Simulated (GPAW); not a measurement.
# Deformation density of ZrIr

ZrIr in the cubic space group Pm3̄m, a = 3.304 Å. Plotted is the PBE density from GPAW (a 450 eV cutoff and 7 × 7 × 7 k-points) minus the superposed densities of free spherical atoms, in a plane that holds the shortest Ir–Zr distance. The cell and the atoms were relaxed with PBE first. Red marks more electrons than in the free atoms, blue fewer; grey discs hide the 0.65 Å about each nucleus in or near the plane.

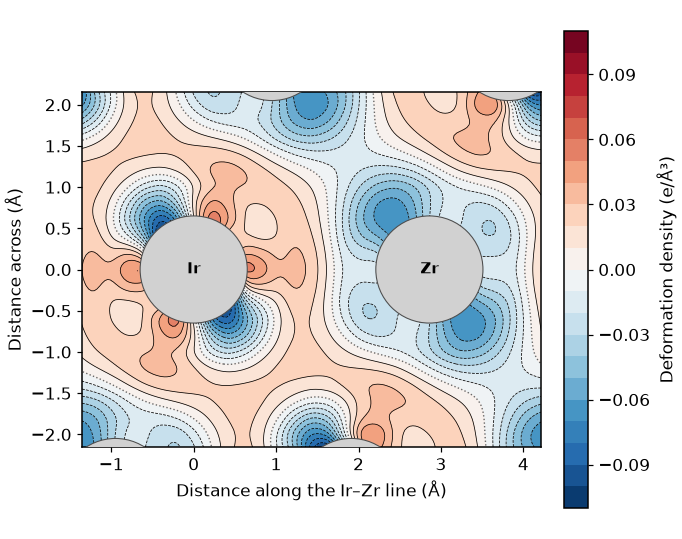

Ir and Zr are 2.86 Å apart. Halfway between them the deformation density is 0.028 e/Å³. There is no strong ridge between the nuclei, as is usual for metals, whose bonding electrons are spread over the whole crystal. Counted over the region closer to an atom than to any other, the charges are Ir −0.20 e and Zr +0.20 e (positive where electrons were lost). In the whole cell, more than half an ångström from the nuclei, the deformation density runs from −0.147 to 0.069 e/Å³. Whether ZrIr takes this structure at room conditions isn't tested here.

Values given without a source come from calculations.

The run (GPAW, SCF and density, PBE, ZrIr, 2 atoms, k-mesh 7×7×7, cutoff 450 eV) took 23 s on 1 thread of Intel Xeon at 2.80GHz (Skylake/Cascade Lake), shared host.
